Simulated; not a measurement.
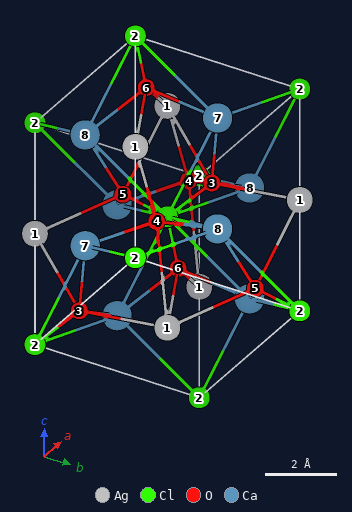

This is the input geometry for a relaxation of crystalline Ca2AgClO4 (set up in I-42m) (coarse preliminary run). The picture is a ball-and-stick view of the conventional cell (2 times the calculation's cell), seen from a free direction. Lengths and directions refer to the drawn axes.

Case: 2 Ca put on empty site 1 of 1 host cells, relaxed.

These are results of DFT r2SCAN, scalar-relativistic, plane waves, PAW, not measurements.

Input
```yaml
crystal:
  lattice:
    - [-2.7270432867, 2.7270432867, 3.6983144349]
    - [2.7270432867, -2.7270432867, 3.6983144349]
    - [2.7270432867, 2.7270432867, -3.6983144349]
  atoms:
    - { symbol: Ag, position: [0.5, 0.5, 1.0] }
    - { symbol: Cl, position: [1.0, 0.0, 1.0] }
    - { symbol: O, position: [0.2946822863, 0.2946822863, 0.3356027007] }
    - { symbol: O, position: [0.7053177137, 0.0409204144, 0.0] }
    - { symbol: O, position: [0.9590795856, 0.9590795856, 0.6643972993] }
    - { symbol: O, position: [0.0409204144, 0.7053177137, 0.0] }
    - { symbol: Ca, position: [0.25, 0.75, 0.5] }
    - { symbol: Ca, position: [0.75, 0.25, 0.5] }
basis:
  ecutwfc: 500
kpoints:
  mp_grid: { grid: [6, 6, 6] }
hamiltonian:
  xc: r2scan
scf:
  occupations: { method: gaussian, width: 0.1 }
output:
  forces: true
  stress: true
  eigenvalues: true
relax:
  adjacent_minimum: "off"
  f_tol: 0.0325
  max_steps: 70
  cell: { stress_tol: 0.24 }
```

Launched with:
```bash
dft run input.yaml --threads 2 --pin off --max-ram 5120MiB --backend cpu --events-out ev --progress --plain --runs-dir out
```

### Predict the outcome.

The largest moves relative to the cell, 1.01 Å, are those of O3, O4, O5 and O6. O5 goes along [−1 −1 −2]. Cl and Ca and Ag stay in place. The volume changes by −3.2 %, with a = b 5.454 → 5.810 Å (+6.5 %), c 7.397 → 6.308 Å (−14.7 %). Near-neighbour distances that change, for instance: O3–Ca7 3.448 → 2.591 Å, Ag1–O3 3.048 → 3.730 Å, Ag1–O3 (another image) 2.729 → 2.115 Å, Ca7–Ca8 3.698 → 3.154 Å. Bond angles that change, for instance: Cl2–O6–Ca7 118.1° → 91.4°, Ca7–O6–Ca8 120.2° → 104.9°. The space group (tolerance 0.01 Å) goes from I-42m (No. 121) to I4/mmm (No. 139). Over 14 accepted moves (15 points after the start) the energy falls by 1154 meV per atom. Largest force component: 2.6 eV/Å at the start, 0.0035 eV/Å at the end. The pressure goes from 29.70 to 0.00 GPa. At 1 point the geometry stayed and the basis and grid were re-selected for the new cell (energy shift of 0.1 meV per atom at most each time).

History of the run:

```
step  E − E(0), meV/atom  largest force component, eV/Å  pressure, GPa  volume, Å³/atom                      note
   0                0.00                         2.6325          29.70           13.752                          
   1             -213.07                         1.9924          13.98           15.425                          
   2             -372.23                         1.5532           3.61           16.843                          
   3             -628.01                         1.7161          -4.15           17.666                          
   4             -812.58                         0.7544          -8.11           17.715                          
   5             -947.14                         0.3200          -4.26           16.267                          
   6            -1002.94                         0.4371          -2.15           15.557                          
   7            -1058.64                         0.4678          -1.78           15.097                          
   8            -1103.43                         0.3012          -0.50           14.574                          
   9            -1121.08                         0.2055          -1.05           14.092                          
  10            -1139.84                         0.1548           0.83           13.538                          
  11            -1150.55                         0.0982           1.49           13.154                          
  12            -1150.90                         0.0287          -2.19           13.648                          
  13            -1153.78                         0.0227           0.30           13.271                          
  14            -1153.85                         0.0037           0.00           13.308                          
  15            -1153.95                         0.0035           0.00           13.308  same geometry, new basis
```

After the run, drawn alike:

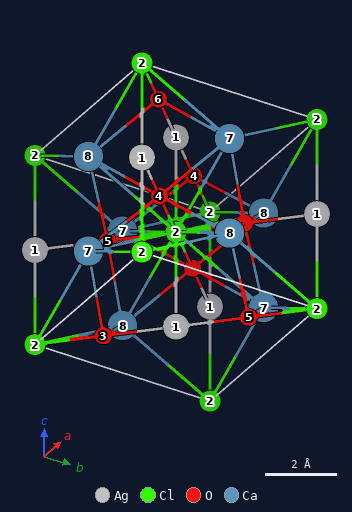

Cost: the r2SCAN cell relaxation behind this (8 atoms in its input) took 4.1 min of wall time on 2 threads of Arm Neoverse V2, with a peak memory of 0.68 GiB. The machine was shared, so the time is rough. The program was a development build.
